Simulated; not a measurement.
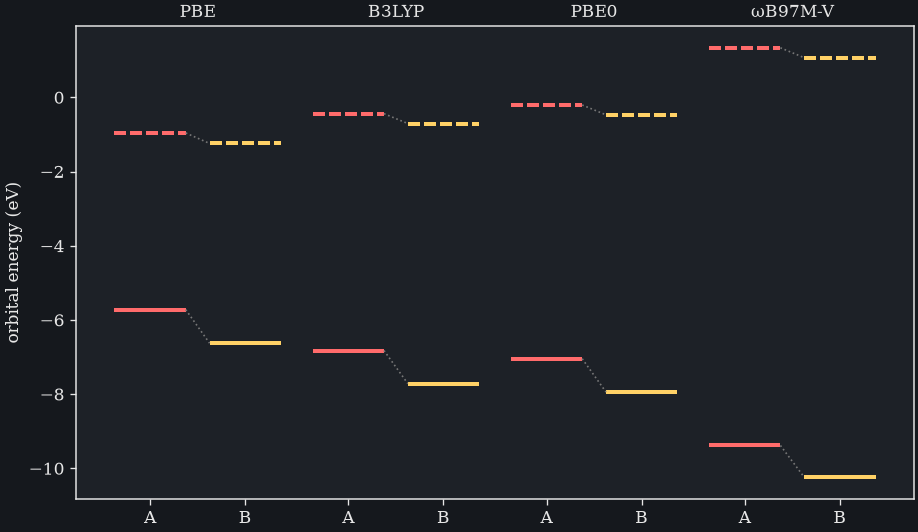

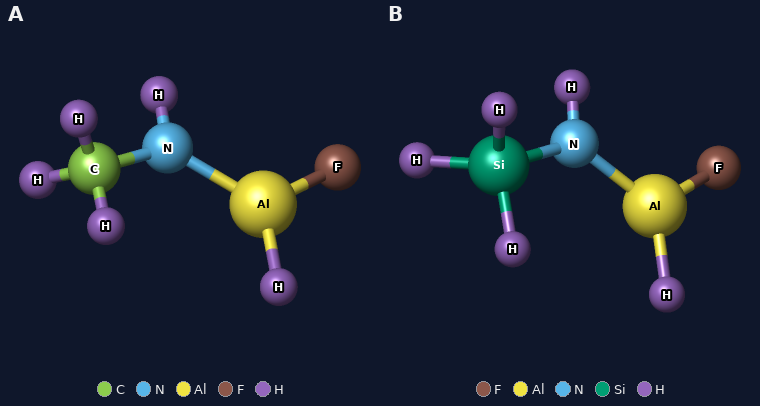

One change: A, CH₅AlFN (SMILES C[NH][AlH][F]), becomes B, AlSiNH₅F (SMILES [F][AlH][NH][SiH3]). CH₃ on N is replaced by SiH₃. HOMO (solid) and LUMO (dashed) computed in def2-TZVPP at PBE0-D4/def2-TZVP geometries, both minima by their frequencies, gas phase. Empty levels above zero depend strongly on the basis.

What does the change do to HOMO and LUMO?

PBE: the HOMO falls by 0.90 eV, the LUMO falls by 0.28 eV, and the separation goes from 4.76 to 5.38 eV. B3LYP: the HOMO falls by 0.89 eV, the LUMO falls by 0.27 eV, and the separation goes from 6.39 to 7.01 eV. PBE0: the HOMO falls by 0.90 eV, the LUMO falls by 0.27 eV, and the separation goes from 6.84 to 7.47 eV. ωB97M-V: the HOMO falls by 0.86 eV, the LUMO falls by 0.27 eV, and the separation goes from 10.72 to 11.31 eV.

Do the functionals agree on the effect?

They agree on the direction for both levels; the HOMO shift lies between −0.90 and −0.86 eV and the LUMO shift between −0.28 and −0.27 eV, while the separations themselves differ by up to 6.0 eV between functionals.

Caveats: one conformer of each flexible molecule.
